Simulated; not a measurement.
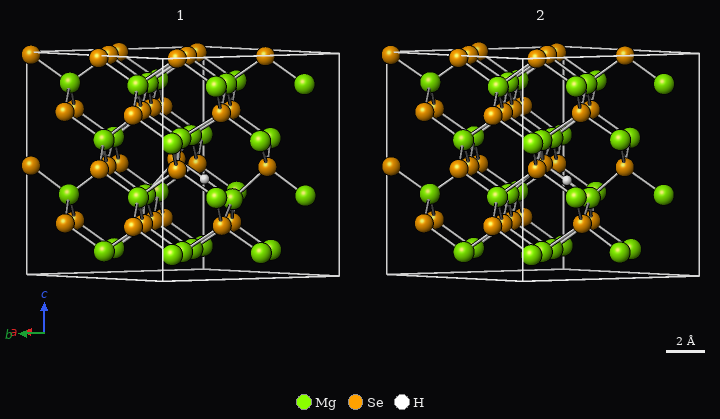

Two geometries of a defect cell of composition Mg32Se32H, drawn at one scale. One is the start of a relaxation, the other its converged end. Style: ball-and-stick. Shown: the cell of the calculation (origin shifted), from a free direction.

Computed with an electronic-structure code, DFT, PBEsol, PAW, plane waves. (plane-wave cutoff 420 eV; k-point mesh 1 × 1 × 1; mesh shifted by (0.25, 0.25, 0.25); collinear spin; atoms relaxed in a fixed cell; force threshold 0.03 eV/Å; at most 80 steps)

Q: Which geometry has the lower energy?

A: Structure 1 is the relaxed one. The atoms of the start lie slightly off their symmetric places, so part of the fall in energy undoes that. Over 5 geometry steps the energy falls by 1.154 eV per cell of the calculation. Largest force component: 1.8 eV/Å at the start, 0.022 eV/Å at the end. A Se atom moves most: 0.44 Å along [1 1 1]. By element the largest moves are Se 0.44 Å, Mg 0.20 Å, H 0.15 Å. The lattice vectors keep their values. Near-neighbour distances that change, for instance: Mg–Se 3.098 → 3.691 Å, H–Se 1.548 → 1.845 Å, H–Mg 1.552 → 1.847 Å, Mg–Se 2.453 → 2.551 Å. Bond angles that change, for instance: Se–Mg–Se 104.5° → 95.4°, Mg–Se–H 103.7° → 94.7°, Se–Mg–Se 103.9° → 95.2°.

Cost: the run behind this (65 atoms in its input, 3 SCF iterations) took 7.1 s on one NVIDIA GB200 GPU, with 8 threads of Arm Neoverse V2. The command was `dft run in.yaml --threads 8 --pin off --max-ram 118750MiB --runs-dir r --events-out ev --progress --plain --backend cuda --devices 0, --max-vram 170GiB`. The host was shared, and the program was a development build.
